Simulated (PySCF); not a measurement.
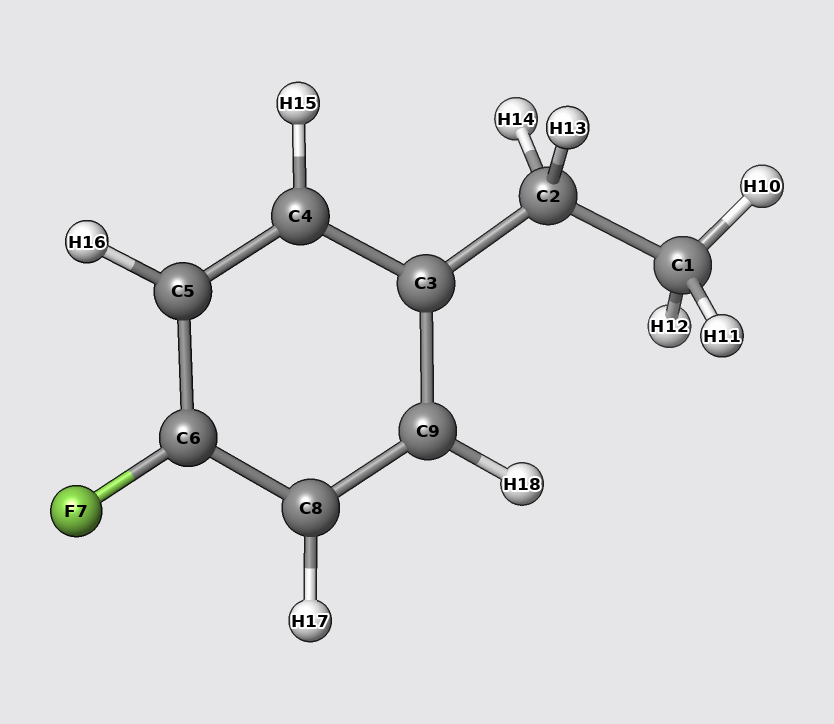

The species has charge +1 and is a spin doublet. Computed geometry: GFN2-xTB optimisation. No frequency run is at hand to confirm it as a minimum. Level of theory: UKS B3LYP, pcH-1 on C F H, non-relativistic (PySCF 2.14.0).

Give the isotropic hyperfine couplings (Fermi-contact term alone) of C1, C2, C3, C4, C5, C6, F7, C8, C9, H10, H11, H12, H13, H14, H15, H16, H17, H18.

```
atom  isotope  a_iso (MHz)
  C1      13C         −1.5
  C2      13C        −14.6
  C3      13C         23.8
  C4      13C         −3.1
  C5      13C        −10.8
  C6      13C         23.5
  F7      19F         89.3
  C8      13C         −4.9
  C9      13C         −8.9
 H10       1H         −1.2
 H11       1H          7.6
 H12       1H          7.7
 H13       1H        117.4
 H14       1H        118.7
 H15       1H         −7.3
 H16       1H         −2.2
 H17       1H         −6.5
 H18       1H         −4.4
```

The PySCF run behind this (18 atoms in its input) took 2.4 min of wall time on one thread (processor not recorded).
